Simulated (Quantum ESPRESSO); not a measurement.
# Band gap under strain: 1T-HfSSe monolayer

Runs of 1T-HfSSe monolayer, by RPBE in Quantum ESPRESSO; each point is a run of its own. Spin–orbit coupling is left out.

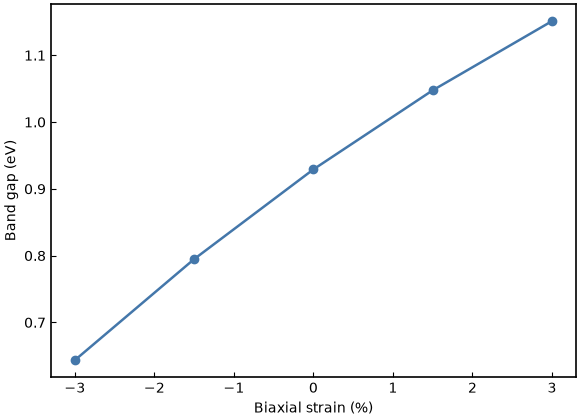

The gap is 0.93 eV in the starting cell, from which the strain counts, 0.64 eV at −3 % and 1.15 eV at +3 %. Among these cells the one at +1.5 % has the lowest energy, so the starting cell isn't quite the equilibrium of this functional. The gaps are taken between the mesh's k-points, so a finer mesh can make them a little smaller.

Values given without a source come from calculations.

The run (Quantum ESPRESSO, whole script of 5 runs, RPBE, HfSeS, k-mesh 12×12×1, cutoff 40 Ry) took 6.1 min on 2 MPI ranks of Arm Neoverse V2, shared host.

[This study's Quantum ESPRESSO runs used version 7.5.]
